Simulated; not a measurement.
# CeLu4Pd11B4: geometry relaxation (part 1 of 4)

System: CeLu4Pd11B4 (defect cell, 20 atoms in the cell).
Method: DFT PBE, scalar-relativistic, plane waves, PAW.

The run did not end well. It belongs to a series of runs on one base structure; here: Ce_Pd, charge +0, atoms relaxed at the host's cell.

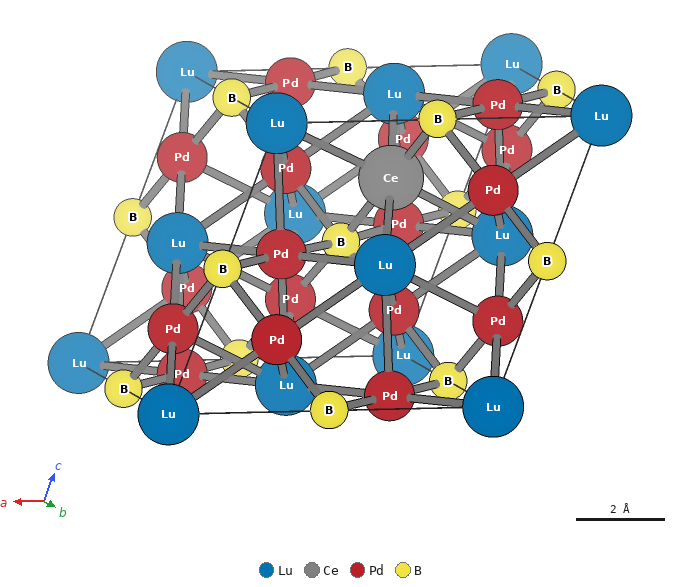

Fig. 1: The input geometry (ball-and-stick view of the cell of the calculation, seen at an oblique angle). An atom can appear more than once, as a periodic image.

Input file
```yaml
crystal:
  lattice:
    - [-4.2850668194, 4.2850668194, 4.2850668194]
    - [4.2850668194, -4.2850668194, 4.2850668194]
    - [4.2850668194, 4.2850668194, -4.2850668194]
  atoms:
    - { symbol: Lu, position: [0.0, 0.0, 0.0] }
    - { symbol: Lu, position: [0.5, 0.5, 0.0] }
    - { symbol: Lu, position: [0.5, 0.0, 0.5] }
    - { symbol: Lu, position: [0.0, 0.5, 0.5] }
    - { symbol: Ce, position: [0.4947666826, 0.7438493574, 0.7541717947], spin: 1.0 }
    - { symbol: Pd, position: [0.0, 0.25, 0.75] }
    - { symbol: Pd, position: [0.0, 0.75, 0.25] }
    - { symbol: Pd, position: [0.5, 0.25, 0.25] }
    - { symbol: Pd, position: [0.25, 0.5, 0.25] }
    - { symbol: Pd, position: [0.75, 0.0, 0.25] }
    - { symbol: Pd, position: [0.75, 0.5, 0.75] }
    - { symbol: Pd, position: [0.25, 0.0, 0.75] }
    - { symbol: Pd, position: [0.25, 0.25, 0.5] }
    - { symbol: Pd, position: [0.75, 0.75, 0.5] }
    - { symbol: Pd, position: [0.75, 0.25, 0.0] }
    - { symbol: Pd, position: [0.25, 0.75, 0.0] }
    - { symbol: B, position: [0.4925993593, 0.4945100238, 0.4905649156] }
    - { symbol: B, position: [0.0, 0.0, 0.5] }
    - { symbol: B, position: [0.0, 0.5, 0.0] }
    - { symbol: B, position: [0.5038406321, -0.0045016701, 0.0012543136] }
basis:
  ecutwfc: 420
  xc_grid: 2
kpoints:
  mp_grid: { grid: [4, 4, 4], shift: [0.5, 0.5, 0.5] }
hamiltonian:
  xc: pbe
scf:
  occupations: { method: gaussian, width: 0.05 }
  lower_state_search: "off"
output:
  forces: true
  stress: false
  eigenvalues: true
  populations: true
  hubbard: { sites: [{ species: Ce, l: f }] }
  write_density: true
  write_potential: true
  elf: true
  volumetric_format: npy
magnetization:
  spin_polarized: true
relax:
  adjacent_minimum: "off"
  f_tol: 0.03
  max_steps: 40
checkpoint:
  read: start.run
  write: ck
  compress: false
  write_wavefunctions: false
  write_every: 100000
```

Hardware: 8 threads of Arm Neoverse V2, 24 GiB of memory available, shared host.

Command:
```bash
dft run input.yaml --threads 8 --pin off --max-ram 14336MiB --backend cpu --events-out ev --progress --plain --runs-dir out
```

What the program printed
```
Lu: projections on atomic orbitals take those of the free atom [Kr 4d10] 4f14 5s2 5p6 5d1 6s2, of charge +0.00 (hamiltonian.pseudopotentials.projection_atoms); the dataset's partial waves leave at most 5.1e-5 of an orbital's norm unspanned inside its sphere
Ce: projections on atomic orbitals take those of the free atom [Kr 4d10] 4f1 5s2 5p6 5d1 6s2, of charge +0.00 (hamiltonian.pseudopotentials.projection_atoms); the dataset's partial waves leave at most 1.4e-5 of an orbital's norm unspanned inside its sphere
Engine: dft, aarch64-unknown-linux-gnu
Pseudopotentials: kind: paw
Pseudopotential: Lu, paw, valence charge 25, recommended cutoff 420 eV (normal), Lu.paw
Pseudopotential: Ce, paw, valence charge 12, recommended cutoff 420 eV (normal), Ce.paw
Pseudopotential: Pd, paw, valence charge 18, recommended cutoff 420 eV (normal), Pd.paw
Pseudopotential: B, paw, valence charge 3, recommended cutoff 420 eV (normal), B.paw
Functional definition: PBE
  parameter kappa = 0.804
  parameter beta = 0.06672455060314922
  exchange = pbe_x(kappa = kappa, mu = beta*pi^2/3)
  correlation = pbe_c(beta = beta)
Crystal: 20 atoms, lattice volume = 314.726 Å³
Basis set: ecut = 420 eV, 6099 PW (Γ), exchange–correlation on 100×100×100 points (8 copies of the dense FFT grid, shifted against one another)
Bands: 194, of which v1, the nominal top of the filled ones, is band 161 counted from 1 (160 counted from 0)
Symmetry: 1 space group operations
Space group: P1 (ITA 1), of the structure as read, at distance tolerance 6.8e-5 Å
Magnetic group: BNS 1.1 (UNI 1), of the structure as read, at distance tolerance 6.8e-5 Å
k-points: 32 of 64 (time reversal used)
Non-local potential: Lu, projectors of the file, l = 0: 3, l = 1: 2, l = 2: 2, l = 3: 3
Non-local potential: Ce, projectors of the file, l = 0: 3, l = 1: 2, l = 2: 2, l = 3: 3
Non-local potential: Pd, projectors of the file, l = 0: 2, l = 1: 2, l = 2: 2, l = 3: 1
Non-local potential: B, projectors of the file, l = 0: 2, l = 1: 2, l = 2: 1
PAW form: soft (Blöchl's): semilocal exchange-correlation on the pseudo side does not see the compensation charge
PAW one-centre angular grid: Lu, 590 points (default); XC on 64 Gauss nodes
PAW one-centre angular grid: Ce, 590 points (default); XC on 64 Gauss nodes
PAW one-centre angular grid: Pd, 590 points (default); XC on 64 Gauss nodes
PAW one-centre angular grid: B, 110 points (default); XC on 64 Gauss nodes
Initial density: read from a saved state, or passed on in memory by an earlier SCF of this step, an earlier step, the calling program or the single point that the run made first
Stability of the state it starts from, as read at its close in the collinear treatment: not read negative (Ritz values of 1 − χ₀K, real part plus size of imaginary part, from 0.57 to 0.99, by its mixing steps under no symmetry); its run was given moments
Starting moments: Σ|m| = 1 μB on 1 of 20 sites; this step starts from the density that it was given
Initial wavefunctions: pseudopotential atomic-orbital guess
Functional: x = pbe(κ = 0.804, μ = 0.2195149727645171), c = pbe(β = 0.06672455060314922)
SCF iter   1: F=—  HF=-142839.961799 eV  |F-HF|=—  |Δ(HF+E_count)|=         —  Δρ=3.49e-2 (↑3.49e-2 ↓2.11e-2)  dr2=1.75e1  dr2_m=2.88e-1  M=1.189 μB ∫|m|=1.291 μB  β_m=0.30  ethr=3.10e-3  ⟨swp⟩=5.1  Hψ=49385  notcnv=0
preconditioner: auto → Kerker (q_TF=auto, 2.739 Å⁻¹)  [metal: Δε(μ)=0.009 eV  Ē_g=9.201 eV  σ=0.050 eV  W_gap=0.10  n_scr=86 (ndim 8)  ℏωp=31.3 eV  f_vac=0.000  D(μ)=19.94/eV (n_scr^D=200)]
spin=Collinear: Kerker preconditioning applied to the charge; magnetization (m = ρ↑ − ρ↓) channel mixes plain (no charge-response kernel on spin).
SCF iter   2: F=—  HF=-142840.610539 eV  |F-HF|=—  |Δ(HF+E_count)|=   6.49e-1  Δρ=2.93e-2 (↑2.93e-2 ↓1.57e-2)  dr2=8.09e0  dr2_m=2.75e-1  M=0.353 μB ∫|m|=0.399 μB  β_m=0.24  ethr=3.10e-3  ⟨swp⟩=4.0  Hψ=22806  notcnv=0  defer=1581
SCF iter   3: F=—  HF=-142839.813140 eV  |F-HF|=—  |Δ(HF+E_count)|=   7.97e-1  Δρ=2.13e-2 (↑2.13e-2 ↓1.15e-2)  dr2=3.69e0  dr2_m=1.76e-1  M=0.331 μB ∫|m|=0.391 μB  β_m=0.08  ethr=2.51e-3  ⟨swp⟩=5.0  Hψ=29245  notcnv=0  defer=1615
SCF iter   4: F=—  HF=-142839.528159 eV  |F-HF|=—  |Δ(HF+E_count)|=   2.85e-1  Δρ=9.21e-3 (↑8.65e-3 ↓9.21e-3)  dr2=9.52e-1  dr2_m=7.25e-2  M=0.504 μB ∫|m|=0.581 μB  β_m=0.11  ethr=1.15e-3  ⟨swp⟩=4.5  Hψ=34680  notcnv=0  defer=1538
SCF iter   5: F=—  HF=-142842.923010 eV  |F-HF|=—  |Δ(HF+E_count)|=    3.39e0  Δρ=1.52e-1 (↑1.52e-1 ↓9.47e-2)  dr2=2.81e2  dr2_m=2.41e0  M=1.732 μB ∫|m|=1.830 μB  β_m=0.08  ethr=2.96e-4  ⟨swp⟩=5.4  Hψ=38420  notcnv=0  defer=1637  recentre
SCF iter   6: F=—  HF=-142844.057191 eV  |F-HF|=—  |Δ(HF+E_count)|=    1.13e0  Δρ=1.73e-1 (↑1.73e-1 ↓1.42e-1)  dr2=4.43e2  dr2_m=7.28e-1  M=1.071 μB ∫|m|=1.143 μB  β_m=0.03  ethr=2.96e-4  ⟨swp⟩=3.4  Hψ=16339  notcnv=0  defer=1545
SCF iter   7: F=—  HF=-142840.909846 eV  |F-HF|=—  |Δ(HF+E_count)|=    3.15e0  Δρ=9.80e-2 (↑9.80e-2 ↓5.58e-2)  dr2=1.12e2  dr2_m=1.33e0  M=1.276 μB ∫|m|=1.341 μB  β_m=0.10  ethr=2.96e-4  ⟨swp⟩=4.3  Hψ=21333  notcnv=0  defer=1470
SCF iter   8: F=—  HF=-142839.411231 eV  |F-HF|=—  |Δ(HF+E_count)|=    1.50e0  Δρ=8.03e-3 (↑8.03e-3 ↓3.82e-3)  dr2=5.16e-1  dr2_m=3.02e-2  M=0.267 μB ∫|m|=0.308 μB  β_m=0.11  ethr=2.96e-4  ⟨swp⟩=5.3  Hψ=28419  notcnv=0  defer=1401
SCF iter   9: F=—  HF=-142841.324652 eV  |F-HF|=—  |Δ(HF+E_count)|=    1.91e0  Δρ=1.10e-1 (↑1.10e-1 ↓7.38e-2)  dr2=1.55e2  dr2_m=9.62e-1  M=1.031 μB ∫|m|=1.082 μB  β_m=0.07  ethr=1.60e-4  ⟨swp⟩=5.3  Hψ=31560  notcnv=0  defer=1590  recentre
SCF iter  10: F=—  HF=-142840.624322 eV  |F-HF|=—  |Δ(HF+E_count)|=   7.00e-1  Δρ=9.44e-2 (↑9.44e-2 ↓5.03e-2)  dr2=9.79e1  dr2_m=1.46e0  M=1.263 μB ∫|m|=1.318 μB  β_m=0.04  ethr=1.60e-4  ⟨swp⟩=3.5  Hψ=17598  notcnv=0  defer=1528
SCF iter  11: F=—  HF=-142839.376199 eV  |F-HF|=—  |Δ(HF+E_count)|=    1.25e0  Δρ=5.11e-3 (↑5.11e-3 ↓2.00e-3)  dr2=1.73e-1  dr2_m=1.43e-2  M=0.255 μB ∫|m|=0.286 μB  β_m=0.05  ethr=1.60e-4  ⟨swp⟩=5.5  Hψ=26317  notcnv=0  defer=1413
SCF iter  12: F=—  HF=-142839.364830 eV  |F-HF|=—  |Δ(HF+E_count)|=   1.14e-2  Δρ=2.13e-3 (↑2.13e-3 ↓1.89e-3)  dr2=3.37e-2  dr2_m=4.33e-3  M=0.292 μB ∫|m|=0.322 μB  β_m=0.53  ethr=5.38e-5  ⟨swp⟩=3.4  Hψ=18215  notcnv=0  defer=1436
SCF iter  13: F=—  HF=-142839.397827 eV  |F-HF|=—  |Δ(HF+E_count)|=   3.30e-2  Δρ=1.37e-2 (↑1.37e-2 ↓4.56e-3)  dr2=1.56e0  dr2_m=6.47e-2  M=0.631 μB ∫|m|=0.657 μB  β_m=0.62  ethr=1.05e-5  ⟨swp⟩=4.2  Hψ=24833  notcnv=0  defer=1436  recentre
SCF iter  14: F=—  HF=-142839.365916 eV  |F-HF|=—  |Δ(HF+E_count)|=   3.19e-2  Δρ=3.19e-3 (↑3.19e-3 ↓1.32e-3)  dr2=1.03e-1  dr2_m=3.23e-3  M=0.499 μB ∫|m|=0.523 μB  β_m=0.74  ethr=1.05e-5  ⟨swp⟩=3.9  Hψ=20796  notcnv=0  defer=1436
SCF iter  15: F=—  HF=-142839.363021 eV  |F-HF|=—  |Δ(HF+E_count)|=   2.89e-3  Δρ=1.14e-3 (↑1.14e-3 ↓5.63e-4)  dr2=9.87e-3  dr2_m=5.64e-4  M=0.478 μB ∫|m|=0.501 μB  β_m=0.65  ethr=1.05e-5  ⟨swp⟩=3.4  Hψ=21141  notcnv=0  defer=1441
SCF iter  16: F=—  HF=-142839.361993 eV  |F-HF|=—  |Δ(HF+E_count)|=   1.03e-3  Δρ=1.09e-3 (↑1.09e-3 ↓2.71e-4)  dr2=4.68e-3  dr2_m=1.01e-3  M=0.471 μB ∫|m|=0.495 μB  β_m=0.55  ethr=3.06e-6  ⟨swp⟩=2.1  Hψ=21249  notcnv=0  defer=1440
SCF iter  17: F=—  HF=-142839.361913 eV  |F-HF|=—  |Δ(HF+E_count)|=   7.95e-5  Δρ=4.52e-4 (↑3.24e-4 ↓4.52e-4)  dr2=2.73e-3  dr2_m=2.99e-5  M=0.496 μB ∫|m|=0.521 μB  β_m=0.48  ethr=1.45e-6  ⟨swp⟩=2.3  Hψ=20924  notcnv=0  defer=1443
SCF iter  18: F=—  HF=-142839.361939 eV  |F-HF|=—  |Δ(HF+E_count)|=   2.56e-5  Δρ=4.69e-4 (↑3.17e-4 ↓4.69e-4)  dr2=2.66e-3  dr2_m=3.91e-5  M=0.495 μB ∫|m|=0.520 μB  β_m=0.45  ethr=8.49e-7  ⟨swp⟩=1.4  Hψ=12092  notcnv=0  defer=1443
SCF iter  19: F=—  HF=-142839.362122 eV  |F-HF|=—  |Δ(HF+E_count)|=   1.84e-4  Δρ=7.45e-4 (↑7.45e-4 ↓2.39e-4)  dr2=1.36e-3  dr2_m=6.69e-4  M=0.457 μB ∫|m|=0.481 μB  β_m=0.39  ethr=8.27e-7  ⟨swp⟩=2.0  Hψ=18574  notcnv=0  defer=1443
SCF iter  20: F=—  HF=-142839.362264 eV  |F-HF|=—  |Δ(HF+E_count)|=   1.42e-4  Δρ=7.71e-4 (↑7.71e-4 ↓2.00e-4)  dr2=2.26e-3  dr2_m=5.62e-4  M=0.441 μB ∫|m|=0.465 μB  β_m=0.52  ethr=4.24e-7  ⟨swp⟩=2.0  Hψ=19587  notcnv=0  defer=1443
SCF iter  21: F=—  HF=-142839.362350 eV  |F-HF|=—  |Δ(HF+E_count)|=   8.55e-5  Δρ=2.78e-4 (↑2.78e-4 ↓1.50e-4)  dr2=1.53e-4  dr2_m=1.11e-4  M=0.420 μB ∫|m|=0.443 μB  β_m=0.86  ethr=4.24e-7  ⟨swp⟩=2.3  Hψ=19876  notcnv=0  defer=1443
SCF iter  22: F=—  HF=-142839.362441 eV  |F-HF|=—  |Δ(HF+E_count)|=   9.15e-5  Δρ=2.19e-4 (↑2.19e-4 ↓9.56e-5)  dr2=1.44e-4  dr2_m=6.08e-5  M=0.383 μB ∫|m|=0.404 μB  β_m=0.89  ethr=4.77e-8  ⟨swp⟩=3.0  Hψ=25783  notcnv=0  defer=1443
SCF iter  23: F=—  HF=-142839.362488 eV  |F-HF|=—  |Δ(HF+E_count)|=   4.69e-5  Δρ=9.47e-5 (↑8.81e-5 ↓9.47e-5)  dr2=1.16e-4  dr2_m=3.62e-7  M=0.360 μB ∫|m|=0.380 μB  β_m=0.68  ethr=4.48e-8  ⟨swp⟩=2.9  Hψ=23254  notcnv=0  defer=1443
SCF iter  24: F=—  HF=-142839.362463 eV  |F-HF|=—  |Δ(HF+E_count)|=   2.50e-5  Δρ=1.12e-4 (↑1.12e-4 ↓6.35e-5)  dr2=1.30e-4  dr2_m=2.20e-6  M=0.349 μB ∫|m|=0.369 μB  β_m=0.73  ethr=3.60e-8  ⟨swp⟩=2.2  Hψ=20805  notcnv=0  defer=1443
SCF iter  25: F=—  HF=-142839.362450 eV  |F-HF|=—  |Δ(HF+E_count)|=   1.36e-5  Δρ=7.31e-5 (↑7.31e-5 ↓2.52e-5)  dr2=4.32e-5  dr2_m=2.09e-6  M=0.334 μB ∫|m|=0.354 μB  β_m=0.74  ethr=3.60e-8  ⟨swp⟩=2.0  Hψ=18886  notcnv=0  defer=1443
SCF iter  26: F=—  HF=-142839.362194 eV  |F-HF|=—  |Δ(HF+E_count)|=   2.55e-4  Δρ=1.45e-5 (↑1.33e-5 ↓1.45e-5)  dr2=3.83e-7  dr2_m=4.73e-7  M=0.329 μB ∫|m|=0.349 μB  β_m=0.68  ethr=1.34e-8  ⟨swp⟩=2.0  Hψ=18244  notcnv=0  defer=1471
SCF iter  27: F=—  HF=-142839.362196 eV  |F-HF|=—  |Δ(HF+E_count)|=   1.20e-6  Δρ=1.54e-5 (↑3.09e-6 ↓1.54e-5)  dr2=1.05e-6  dr2_m=1.75e-7  M=0.333 μB ∫|m|=0.352 μB  β_m=0.84  ethr=1.19e-10  ⟨swp⟩=3.1  Hψ=29545  notcnv=0  defer=1471
SCF iter  28: F=—  HF=-142839.362197 eV  |F-HF|=—  |Δ(HF+E_count)|=   1.13e-6  Δρ=6.08e-6 (↑6.08e-6 ↓3.07e-6)  dr2=1.12e-7  dr2_m=4.97e-8  M=0.339 μB ∫|m|=0.359 μB  β_m=0.80  ethr=1.19e-10  ⟨swp⟩=3.0  Hψ=27341  notcnv=0  defer=1471
iter 29 did not close the SCF: its close was put off for a magnetic moment that had not settled (scf_convergence_deferred on its scf_iter line)
SCF iter  29: F=-142839.362197 eV  HF=-142839.362197 eV  |F-HF|=3.29e-8  |Δ(HF+E_count)|=   1.61e-7  Δρ=3.01e-6 (↑3.01e-6 ↓1.16e-6)  dr2=3.92e-8  dr2_m=7.95e-9  M=0.342 μB ∫|m|=0.361 μB  β_m=0.75  ethr=3.11e-11  ⟨swp⟩=18.8  Hψ=138083  notcnv=0
iter 30 did not close the SCF: its close was put off for a magnetic moment that had not settled (scf_convergence_deferred on its scf_iter line)
SCF iter  30: F=-142839.362197 eV  HF=-142839.362197 eV  |F-HF|=4.02e-9  |Δ(HF+E_count)|=   1.55e-8  Δρ=1.06e-6 (↑1.06e-6 ↓5.41e-7)  dr2=5.77e-9  dr2_m=8.15e-10  M=0.342 μB ∫|m|=0.362 μB  β_m=0.87  ethr=1.22e-11  ⟨swp⟩=8.9  Hψ=108068  notcnv=0
SCF iter  31: F=-142839.362197 eV  HF=-142839.362197 eV  |F-HF|=1.57e-9  |Δ(HF+E_count)|=   1.98e-9  Δρ=4.16e-7 (↑4.16e-7 ↓2.90e-7)  dr2=1.77e-9  dr2_m=7.80e-11  M=0.343 μB ∫|m|=0.362 μB  ethr=1.79e-12  ⟨swp⟩=7.7  Hψ=93558  notcnv=0
SCF 1 converged in 31 iterations: F = -142839.362197 eV  dr2 = 1.77e-9
  greatest PAW one-centre occupation: 0.999 electrons in one spin orbital (limit 2), on the Pd atom at site 7 (counted from 0), in its partial waves of l = 0
relax step   1: F+E_penalty+E_count = -142839.36219690 eV  Δ(F+E_penalty+E_count) = +0.000e0 eV  max|allowed force component| = 2.066e0 eV/Å  Δτ_max = 0.0000 Å  (31 SCF iters, accepted)
Initial density: handed on by an earlier stage of this run
Initial wavefunctions: those handed on with the density
iter 1 solved again at ethr=2.12e-3 eV; its pass at ethr=3.10e-3 eV (dr2=6.84e0 eV) is discarded
```

The PBE relaxation behind this (20 atoms in its input) was stopped at its time limit after 33 min of wall time on 8 threads of Arm Neoverse V2. The machine was shared with other jobs. The program was a development build.
